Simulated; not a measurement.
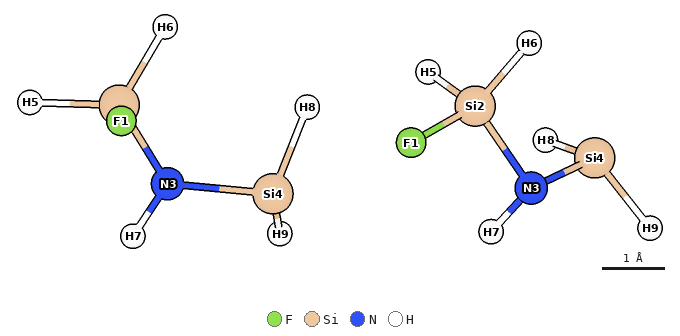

Two geometries of Si₂NH₅F (multiplicity 2) (coarse preliminary run), drawn at one scale. One is the start of a relaxation, the other its converged end. Style: ball-and-stick. Shown from a free direction.

Computed with an electronic-structure code, UKS PBE-D4/def2-SVP. Settings: force threshold 0.03 eV/Å; at most 200 steps.

Question: Which geometry has the lower energy?

Answer: The left one is the relaxed one. The start comes from a force field. The largest move after the best rigid fit is that of H8, 2.27 Å. Largest moves by element: H 2.27 Å, F 0.99 Å, Si 0.73 Å, N 0.69 Å. Some distances before and after: Si2–Si4 2.767 → 3.158 Å, F1–Si2 1.569 → 1.642 Å, Si4–H8 1.448 → 1.510 Å, Si2–N3 1.680 → 1.740 Å. Among the angles between lasting bonds that change: Si2–N3–Si4 108.3° → 128.5°, Si4–N3–H7 105.2° → 115.0°, F1–Si2–N3 104.2° → 112.3°. After 17 accepted moves (18 points after the start) the energy has fallen by 83.7 kJ/mol. Largest force component: 2.6 eV/Å at the start, 0.019 eV/Å at the end. The line search rejected the trial step at point 14 of the run, counted from 0. The run took 27 s on 4 threads of Arm Neoverse V1, on a shared host.
